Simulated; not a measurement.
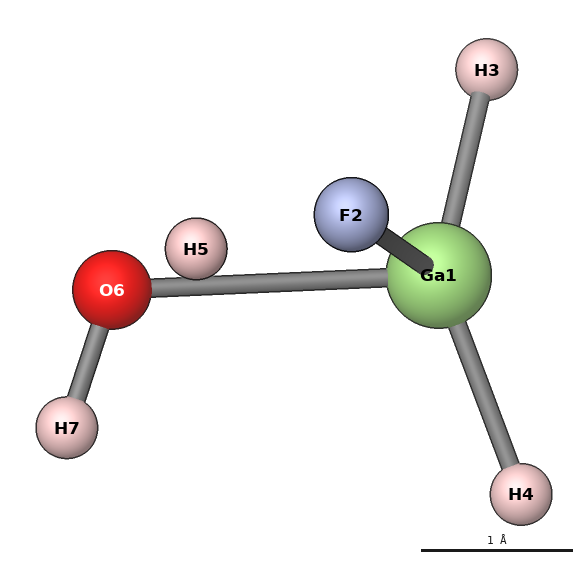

Source: calculation with the program.

Geometry: start.

Estimate the angles F2–Ga1–H3, F2–Ga1–H4, F2–Ga1–O6, H3–Ga1–H4, H3–Ga1–O6, H4–Ga1–O6, Ga1–O6–H7.

| angle | degrees |
| --- | --- |
| F2–Ga1–H3 | 106.6 |
| F2–Ga1–H4 | 106.7 |
| F2–Ga1–O6 | 66.7 |
| H3–Ga1–H4 | 138.4 |
| H3–Ga1–O6 | 107.6 |
| H4–Ga1–O6 | 108.0 |
| Ga1–O6–H7 | 110.9 |

Time and hardware: the PBE0-D4/def2-SVP run behind this (7 atoms in its input) took 41 s on 2 threads (processor not recorded). The program was a development build.
